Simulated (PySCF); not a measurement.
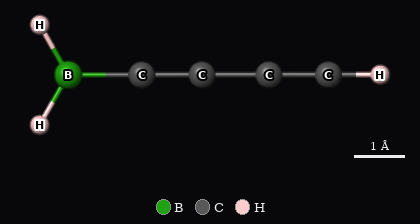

*The input geometry (ball-and-stick view, seen at a tilt).*

Bond lengths as drawn: B–C 1.49 Å, B–H 1.17 Å, C–C 1.21 to 1.35 Å and C–H 1.05 Å.

C$_{4}$H$_{3}$B: NMR shielding calculation

- system: C$_{4}$H$_{3}$B, SMILES BC#CC#C
- method: GIAO BP86/pcSseg-1 NMR shielding, non-relativistic, gas phase (PySCF 2.14.0)

The run did not end well. The geometry comes from this level: GFN2-xTB.

### The input
```
{"job": {"kind": "nmr", "xc": "BP86", "basis": "pcSseg-1", "pop": false, "scf": {"max_cycle": 8}}, "charge": 0, "multiplicity": 1}
B      2.316906     0.094323     0.086225
C      0.842370     0.033982     0.270526
C     -0.366705    -0.013454     0.422259
C     -1.709417    -0.067205     0.590216
C     -2.905776    -0.117108     0.739912
H      2.832243     1.129063    -0.097780
H      2.944653    -0.892789     0.127183
H     -3.945217    -0.157400     0.871729
```

The first line tells a small driver script what to run in PySCF; the rest is the geometry in Å.

Machine: 1 CPU thread, shared host.

Command:
```bash
OMP_NUM_THREADS=1 python <driver script> task.json out
```

### Output
```
final grid: 72160 points
cycle   1  E = -178.8609008312  dE =  5.342e-01  |g| = 4.177e-01  |ddm| = 3.058e+00
cycle   2  E = -178.7928451091  dE =  6.806e-02  |g| = 6.131e-01  |ddm| = 9.683e-01
cycle   3  E = -178.8410702488  dE = -4.823e-02  |g| = 4.614e-01  |ddm| = 8.105e-01
cycle   4  E = -178.9100885722  dE = -6.902e-02  |g| = 4.878e-02  |ddm| = 3.975e-01
cycle   5  E = -178.9104259250  dE = -3.374e-04  |g| = 3.903e-02  |ddm| = 7.729e-02
cycle   6  E = -178.9107436915  dE = -3.178e-04  |g| = 1.944e-02  |ddm| = 3.971e-02
cycle   7  E = -178.9108617529  dE = -1.181e-04  |g| = 2.370e-03  |ddm| = 1.771e-02
cycle   8  E = -178.9108630146  dE = -1.262e-06  |g| = 9.825e-04  |ddm| = 2.610e-03
SCF not converged, last energy = -178.9108630146
```

### Outcome

| quantity | value |
| --- | --- |
| outcome | not converged |
| total energy | −178.910863 hartree |
| HOMO | −6.57 eV |
| LUMO | −3.79 eV |
| dipole moment | 1.51 D |
| wall time | 3.4 s |
| peak memory | 0.35 GiB |

Some settings of this run were drawn to be unusual or wrong. The run did not converge. At least one of its steps failed, so the values that rest on that step are not results.

Hardware used: one thread of AMD EPYC 7R32. The machine was shared with other jobs.
